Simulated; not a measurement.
# NiI2 (1T sheet): how robust is the cRPA U?

Aim: hold the target of a cRPA run on NiI2 (1T sheet) and move one thing at a time.

Program: an electronic-structure code. Level of theory: constrained RPA on PBE, plane waves, PAW. Results are calculated unless marked as measured.

**1. Starting point**

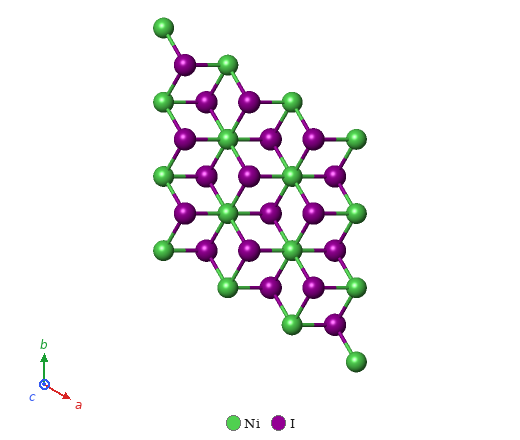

The starting structure, seen from above (nickel green, iodine purple). 3×3×1 cells are drawn. Some periodic images of atoms are drawn too.

The cell holds 3 atoms: 1 Ni and 2 I. Cell: a = 3.858 Å, b = 3.858 Å, c = 30.653 Å, α = 90.0°, β = 90.0°, γ = 120.0°. Vacuum lies along c.

The structure was relaxed with PBE. The structure was generated from a model, not taken from a measurement. The runs that relaxed it are not among those shown. The program's search for lower electronic states was switched off, so nothing shows that the state found is the lowest. Spin-orbit coupling is left out unless a step names it. The default PAW set here is soft_2. Its files were made with PBE. The Coulomb interaction is cut off across the vacuum.

**2. Base: Ni eg, bands v1 to c1, 6×6×1 mesh, medium accuracy**

Constrained RPA screens the interaction with every transition except those inside the target bands, which a later many-body model would treat itself.

input.yaml reads:

```yaml
crystal:
  lattice:
    - [2.72826232, 0.0, -2.72826232]
    - [-2.72826232, 2.72826232, 0.0]
    - [17.69777555, 17.69777555, 17.69777555]
  atoms:
    - { symbol: Ni, position: [0.0, 0.0, 0.3168766563] }
    - { symbol: I, position: [0.3333333333, 0.6666666667, 0.3661364786] }
    - { symbol: I, position: [0.6666666667, 0.3333333333, 0.2676168339] }
  periodic: [true, true, false]
kpoints:
  mp_grid: { grid: [6, 6, 1] }
hamiltonian:
  xc: pbe
scf:
  occupations: { method: gaussian, width: 0.08 }
  n_extra_bands: 19
  max_iter: 150
  lower_state_search: "off"
output:
  crpa:
    kmesh: [6, 6, 1]
    target_bands: [v1, c1]
    projections: [{ species: Ni, l: d, shell: 3, orbitals: [dz2, dx2-y2] }]
  local_orbitals:
    kmesh: [12, 12, 1]
    orbitals: [{ species: Ni, l: d, shell: 3, orbitals: [dz2, dx2-y2] }]
    window: { bands: [v1, c1] }
    seedname: lo
```

On the command line:

```console
$ dft run input.yaml --threads 4 --pin off --max-ram 14745MiB --backend cpu --events-out ev --progress --plain --runs-dir out
```

Numbers of over 12 decimals in the logs are rounded to 6 here.

What it wrote:

```text
scf.n_extra_bands = 19 over 26 filled bands (N_el = 52.0): the run solves 45 bands
Engine: dft, aarch64-unknown-linux-gnu
Pseudopotentials: kind: paw
Pseudopotential: Ni, paw, valence charge 18, recommended cutoff 420 eV (normal), Ni.paw
Pseudopotential: I, paw, valence charge 17, recommended cutoff 420 eV (normal), I.paw
Functional definition: PBE
  parameter kappa = 0.804
  parameter beta = 0.066725
  exchange = pbe_x(kappa = kappa, mu = beta*pi^2/3)
  correlation = pbe_c(beta = beta)
Crystal: 3 atoms, lattice volume = 395.196 Å³
Basis set: ecut = 420 eV, 7795 PW (Γ)
Bands: 45, of which v1, the nominal top of the filled ones, is band 26 counted from 1 (25 counted from 0)
Symmetry: 12 space group operations
Space group: P-3m1 (ITA 164), of the structure as read, at distance tolerance 7.3e-5 Å
k-points: 7 of 36
Non-local potential: Ni, projectors of the file, l = 0: 3, l = 1: 2, l = 2: 3, l = 3: 1
Non-local potential: I, projectors of the file, l = 0: 2, l = 1: 2, l = 2: 2, l = 3: 2
PAW form: soft (Blöchl's): semilocal exchange-correlation on the pseudo side does not see the compensation charge
PAW one-centre angular grid: Ni, 590 points (default); XC on 64 Gauss nodes
PAW one-centre angular grid: I, 590 points (default); XC on 64 Gauss nodes
Initial density: superposition of atomic densities (neutral atoms: chi_scale 0, normalization atom), corrected by the library's trained network
Initial wavefunctions: pseudopotential atomic-orbital guess
Functional: x = pbe(κ = 0.804, μ = 0.219515), c = pbe(β = 0.066725)
SCF iter   1: F=—  HF=-20865.593792 eV  |F-HF|=—  |Δ(HF+E_count)|=         —  Δρ=1.25e-3  dr2=4.62e-3  ethr=1.77e-3  ⟨swp⟩=11.6  Hψ=2112  notcnv=0  defer=52
preconditioner: auto → LDOS  [insulator: Δε(μ)=0.092 eV  Ē_g=11.687 eV  σ=0.080 eV  W_gap=0.52  n_scr=48 (ndim 8)  ℏωp=9.2 eV  f_vac=0.772  D(μ)=3.61/eV (n_scr^D=12)  ε∞_Penn≈1.6  β→1.0]
SCF iter   2: F=—  HF=-20865.593578 eV  |F-HF|=—  |Δ(HF+E_count)|=   2.14e-4  Δρ=1.03e-3  dr2=6.22e-3  ethr=8.88e-6  ⟨swp⟩=3.7  Hψ=730  notcnv=0  defer=82
SCF iter   3: F=—  HF=-20865.592161 eV  |F-HF|=—  |Δ(HF+E_count)|=   1.42e-3  Δρ=5.73e-4  dr2=7.50e-4  ethr=8.88e-6  ⟨swp⟩=2.9  Hψ=474  notcnv=0  defer=82
SCF iter   4: F=—  HF=-20865.591957 eV  |F-HF|=—  |Δ(HF+E_count)|=   2.04e-4  Δρ=1.45e-4  dr2=4.59e-5  ethr=1.44e-6  ⟨swp⟩=3.0  Hψ=512  notcnv=0  defer=82
SCF iter   5: F=—  HF=-20865.592030 eV  |F-HF|=—  |Δ(HF+E_count)|=   7.32e-5  Δρ=3.16e-5  dr2=2.60e-6  ethr=8.83e-8  ⟨swp⟩=3.3  Hψ=453  notcnv=0  defer=82
SCF iter   6: F=—  HF=-20865.592030 eV  |F-HF|=—  |Δ(HF+E_count)|=   5.32e-8  Δρ=5.62e-6  dr2=1.88e-7  ethr=5.00e-9  ⟨swp⟩=3.0  Hψ=468  notcnv=0  defer=80
SCF iter   7: F=—  HF=-20865.592030 eV  |F-HF|=—  |Δ(HF+E_count)|=   2.09e-7  Δρ=1.24e-5  dr2=4.46e-7  ethr=1.92e-10  ⟨swp⟩=24.6  Hψ=2537  notcnv=0
SCF iter   8: F=—  HF=-20865.592030 eV  |F-HF|=—  |Δ(HF+E_count)|=   4.62e-8  Δρ=1.25e-5  dr2=4.24e-7  ethr=3.62e-10  ⟨swp⟩=1.0  Hψ=233  notcnv=0
SCF iter   9: F=-20865.592030 eV  HF=-20865.592030 eV  |F-HF|=2.50e-7  |Δ(HF+E_count)|=   2.22e-7  Δρ=4.87e-6  dr2=6.81e-8  ethr=1.92e-10  ⟨swp⟩=6.4  Hψ=1075  notcnv=0
SCF 1 converged in 9 iterations: F = -20865.592030 eV  dr2 = 6.81e-8
[...]
NSCF: frozen V_eff on 22 k-points
NSCF: frozen V_eff on 7 k-points
[...]
cRPA screening: q 1/36
cRPA screening: q 2/36
cRPA screening: q 8/36 (q-point 3)
cRPA screening: q 14/36 (q-point 4)
cRPA screening: q 17/36 (q-point 8)
cRPA screening: q 23/36 (q-point 9)
cRPA screening: q 35/36 (q-point 15)
SCF converged after 9 iterations
Free energy (F): -20865.592030 eV
Harris-Foulkes:  -20865.592030 eV  (|F-HF|=2.50e-7)
Internal energy: -20865.580429 eV  (E = F + TS)
E sigma→0 (E₀):  -20865.586230 eV
Entropy (-TS):   -0.011602 eV (-3.867 meV/atom)
Fermi energy:    -4.874209 eV
--- Per-component energies (eV) ---
  E_band       = -1849.598579
  E_kinetic    = 659.706650
  E_local      = -124804.466324  (includes V_loc(G=0)·N_el)
  E_nonlocal   = 462.427232
  E_hartree    = 61783.079822
  E_xc         = -338.777898
  E_vxc        = -363.689850  (∫ρ·V_xc dr)
  E_paw        = -11268.510053  (= ΣΔE_a)
  E_vpaw       = -1369.699955  (= ΣTr[D̂ρ^β])
  E_aug_tail   = 0.000478  (compensation charges beyond the density's cutoff)
  E_ewald      = 52640.959664
  E_smearing   = -0.011602  (= −TS)
  E_closure    = 0.000000  (closes the sum)
  Σ components = -20865.592030   (vs F -20865.592030, Δ=0.00e0)
--- Band table (eV; the first three rows and the last of 7) ---
  k-point 0: bands = [... 22 lower, -6.1593, -5.8510, -5.8510, -4.3072, -4.3072, -1.2388, -0.4802, -0.4359, ... 15 higher]
  k-point 1: bands = [... 22 lower, -6.3355, -5.8530, -5.8087, -5.0348, -4.4602, -0.5620, -0.2764, -0.1180, ... 15 higher]
  k-point 2: bands = [... 22 lower, -6.4042, -6.0280, -5.9631, -4.9525, -4.5526, -1.5536, 0.0478, 0.4662, ... 15 higher]
  k-point 6: bands = [... 22 lower, -6.2601, -6.0037, -6.0037, -5.0458, -5.0458, -1.0512, 1.0856, 1.0856, ... 15 higher]
  the weakly bound empty levels are not read free of the cell's end (no_gap_told)
--- cRPA (band scheme, projected local orbitals): target bands 26..27 (1-based), 2 Wannier function(s), 6×6×1 mesh, 54 bands' worth read of 59 solved, ecut_chi 136.0 eV, v(q+G=0) probe_charge, pair densities all_electron ---
  χ-basis size per q: N_G = 1394..1463
  window electrons = 2.0000, filled by tetrahedron_uncorrected; constrained ε̄⁻¹(q = 0, 0) head = 0.568592; min gauge Gram eig = 0.3658
  Kanamori averages over each shell's own Wannier functions (sites counted from 0, functions from 1):
    Site 0, 3D, 2 of 5 d orbitals (Wannier functions 1, 2; wannier90's mr 1, 4):
      screened: U = 2.2421 eV, U' = 1.6783 eV, J = 0.2819 eV
      screened, to within: U = 4.8e-3 eV, U' = 4.8e-3 eV, J = 5.0e-4 eV
      bare: V = 11.5905 eV, V' = 10.6496 eV, J = 0.4705 eV
  Hermiticity witness max|P − P†| over intra, direct and exchange elements: 7.11e-15 eV (screened), 2.52e-17 eV (bare)
  Reality witness max|Im| over intra, direct and exchange elements: 9.80e-16 eV (screened), 1.43e-17 eV (bare)
```

Run time: 5.6 min. Hardware: 4 threads of Arm Neoverse V1, shared host; peak memory 2.1 GiB.

The column dr2 measures how far the density is from self-consistency, as an energy; F and HF (Harris–Foulkes) agree once it is small.

This step gave:

```
U                                                 : 2.242 eV
U prime (inter-orbital)                           : 1.678 eV
J                                                 : 0.2819 eV
bare V                                            : 11.59 eV
bare J                                            : 0.4705 eV
stated bound on U                                 : 0.004800 eV
U over bare V                                     : 0.1934
electrons in the window                           : 2.000
head of the constrained inverse dielectric matrix : 0.5686
least eigenvalue of the projection's overlap      : 0.3658
target functions                                  : 2
bands in the sums                                 : 54
r.m.s. miss of the model bands                    : 5.61e-4 eV
width of the target bands                         : 0.9087 eV
weight of the projected orbitals in the window    : 0.5233
```

On the Ni eg shell, screening brings the on-site interaction from 11.6 eV down to U = 2.24 eV.

**3. Changed: 3×3×1 mesh**

Changes to input.yaml since step 2:

```diff
@@ -21,9 +21,4 @@
   crpa:
-    kmesh: [6, 6, 1]
+    kmesh: [3, 3, 1]
     target_bands: [v1, c1]
     projections: [{ species: Ni, l: d, shell: 3, orbitals: [dz2, dx2-y2] }]
-  local_orbitals:
-    kmesh: [12, 12, 1]
-    orbitals: [{ species: Ni, l: d, shell: 3, orbitals: [dz2, dx2-y2] }]
-    window: { bands: [v1, c1] }
-    seedname: lo
```

What it wrote:

```text
[...]
Crystal: 3 atoms, lattice volume = 395.196 Å³
Basis set: ecut = 420 eV, 7795 PW (Γ)
Bands: 45, of which v1, the nominal top of the filled ones, is band 26 counted from 1 (25 counted from 0)
Symmetry: 12 space group operations
[...]
k-points: 7 of 36
[...]
SCF iter   1: F=—  HF=-20865.593792 eV  |F-HF|=—  |Δ(HF+E_count)|=         —  Δρ=1.25e-3  dr2=4.62e-3  ethr=1.77e-3  ⟨swp⟩=11.6  Hψ=2112  notcnv=0  defer=52
[...]
SCF iter   9: F=-20865.592030 eV  HF=-20865.592030 eV  |F-HF|=2.50e-7  |Δ(HF+E_count)|=   2.22e-7  Δρ=4.87e-6  dr2=6.81e-8  ethr=1.92e-10  ⟨swp⟩=6.4  Hψ=1075  notcnv=0
SCF 1 converged in 9 iterations: F = -20865.592030 eV  dr2 = 6.81e-8
[...]
NSCF: frozen V_eff on 3 k-points
[...]
cRPA screening: q 1/9
cRPA screening: q 2/9
cRPA screening: q 8/9 (q-point 5)
SCF converged after 9 iterations
Free energy (F): -20865.592030 eV
[...]
Internal energy: -20865.580429 eV  (E = F + TS)
E sigma→0 (E₀):  -20865.586230 eV
Entropy (-TS):   -0.011602 eV (-3.867 meV/atom)
Fermi energy:    -4.874209 eV
[...]
--- Band table (eV; the first three rows and the last of 7) ---
  k-point 0: bands = [... 22 lower, -6.1593, -5.8510, -5.8510, -4.3072, -4.3072, -1.2388, -0.4802, -0.4359, ... 15 higher]
  k-point 1: bands = [... 22 lower, -6.3355, -5.8530, -5.8087, -5.0348, -4.4602, -0.5620, -0.2764, -0.1180, ... 15 higher]
  k-point 2: bands = [... 22 lower, -6.4042, -6.0280, -5.9631, -4.9525, -4.5526, -1.5536, 0.0478, 0.4662, ... 15 higher]
  k-point 6: bands = [... 22 lower, -6.2601, -6.0037, -6.0037, -5.0458, -5.0458, -1.0512, 1.0856, 1.0856, ... 15 higher]
  the weakly bound empty levels are not read free of the cell's end (no_gap_told)
[...]
χ-basis size per q: N_G = 1394..1463
[...]
Site 0, 3D, 2 of 5 d orbitals (Wannier functions 1, 2; wannier90's mr 1, 4):
      screened: U = 2.2215 eV, U' = 1.6650 eV, J = 0.2782 eV
      screened, to within: U = 5.3e-3 eV, U' = 5.3e-3 eV, J = 5.7e-4 eV
      bare: V = 11.5083 eV, V' = 10.5868 eV, J = 0.4607 eV
[...]
```

Wall time 87 s (4 threads); peak memory 1.9 GiB; 5.5 min of CPU time.

Numbers from this step:

| Item | Value |
| --- | --- |
| U | 2.221 eV |
| U prime (inter-orbital) | 1.665 eV |
| J | 0.2782 eV |
| bare V | 11.51 eV |
| bare J | 0.4607 eV |
| stated bound on U | 0.005278 eV |
| U over bare V | 0.1930 |
| electrons in the window | 2.000 |
| head of the constrained inverse dielectric matrix | 0.5328 |
| least eigenvalue of the projection's overlap | 0.3658 |
| target functions | 2 |
| bands in the sums | 54 |
| width of the target bands | 0.9087 eV |
| weight of the projected orbitals in the window | 0.5233 |

On the Ni eg shell, screening brings the on-site interaction from 11.5 eV down to U = 2.22 eV.

**4. Changed: accuracy low**

Changes to input.yaml since step 3:

```diff
@@ -21,4 +21,5 @@
   crpa:
-    kmesh: [3, 3, 1]
+    kmesh: [6, 6, 1]
     target_bands: [v1, c1]
     projections: [{ species: Ni, l: d, shell: 3, orbitals: [dz2, dx2-y2] }]
+    accuracy: low
```

What it wrote:

```text
[...]
Crystal: 3 atoms, lattice volume = 395.196 Å³
Basis set: ecut = 420 eV, 7795 PW (Γ)
Bands: 45, of which v1, the nominal top of the filled ones, is band 26 counted from 1 (25 counted from 0)
Symmetry: 12 space group operations
[...]
k-points: 7 of 36
[...]
the weakly bound empty levels are not read free of the cell's end (no_gap_told)
[...]
χ-basis size per q: N_G = 1394..1463
[...]
Site 0, 3D, 2 of 5 d orbitals (Wannier functions 1, 2; wannier90's mr 1, 4):
      screened: U = 2.2402 eV, U' = 1.6799 eV, J = 0.2802 eV
      screened, to within: U = 7.4e-2 eV, U' = 7.4e-2 eV, J = 6.5e-3 eV
      bare: V = 11.5905 eV, V' = 10.6496 eV, J = 0.4705 eV
[...]
[key lines of the parts left out:]
SCF converged after 9 iterations
Free energy (F): -20865.592030 eV
Fermi energy:    -4.874209 eV
```

Run time: 3.9 min. Hardware: 4 threads; peak memory 2.1 GiB.

Numbers from this step:

```yaml
u: 2.240 eV
u_prime_inter_orbital: 1.680 eV
j: 0.2802 eV
bare_v: 11.59 eV
bare_j: 0.4705 eV
stated_bound_on_u: 0.07354 eV
u_over_bare_v: 0.1933
electrons_in_the_window: 2.000
head_of_the_constrained_inverse_dielectric_matrix: 0.5686
least_eigenvalue_of_the_projection_s_overlap: 0.3658
target_functions: 2
bands_in_the_sums: 54
width_of_the_target_bands: 0.9087 eV
weight_of_the_projected_orbitals_in_the_window: 0.5233
```

On the Ni eg shell, screening brings the on-site interaction from 11.6 eV down to U = 2.24 eV.

**5. Changed: sums over states on smooth products**

Changes to input.yaml since step 4:

```diff
@@ -24,2 +24,5 @@
     projections: [{ species: Ni, l: d, shell: 3, orbitals: [dz2, dx2-y2] }]
-    accuracy: low
+    accuracy: sum_over_states
+    pair_densities: pseudo
+    n_empty_bands: 52
+    ecut_chi: 136
```

What it wrote:

```text
[...]
Crystal: 3 atoms, lattice volume = 395.196 Å³
Basis set: ecut = 420 eV, 7795 PW (Γ)
Bands: 45, of which v1, the nominal top of the filled ones, is band 26 counted from 1 (25 counted from 0)
Symmetry: 12 space group operations
[...]
k-points: 7 of 36
[...]
χ-basis size per q: N_G = 1394..1463
[...]
U and J over all bands: no bound (output.crpa.accuracy: sum_over_states); those below are of the sums over the bands read on the sphere of ecut_chi alone
[...]
Site 0, 3D, 2 of 5 d orbitals (Wannier functions 1, 2; wannier90's mr 1, 4):
      screened: U = 2.6437 eV, U' = 1.8541 eV, J = 0.3948 eV
      bare: V = 11.5905 eV, V' = 10.6496 eV, J = 0.4705 eV
[...]
[key lines of the parts left out:]
SCF converged after 9 iterations
Free energy (F): -20865.592030 eV
Fermi energy:    -4.874209 eV
```

Run time: 27 s. Hardware: 4 threads; peak memory 0.98 GiB.

This variant gives U = 2.64 eV against 2.24 eV. It is a finite sum over empty states with no bound on its error and stays out of the table below.

(Part 1 of 2 ends here.)

[Paths, hosts, dates, memory and timing lines, banners, echoed tables and standing remarks are left out of the program output.]

[Logs are printed without paths, hosts, clocks, repeated set-up lines and the standing remarks that a program may print on its own settings, such as how far it seeks lower states.]

[Runs of the session that timed out or met a known fault of the program may be left out.]

[Hosts, paths, dates, database ids (printed as entryN), source tags and the programs' standing remarks are cut or masked in the printed files.]
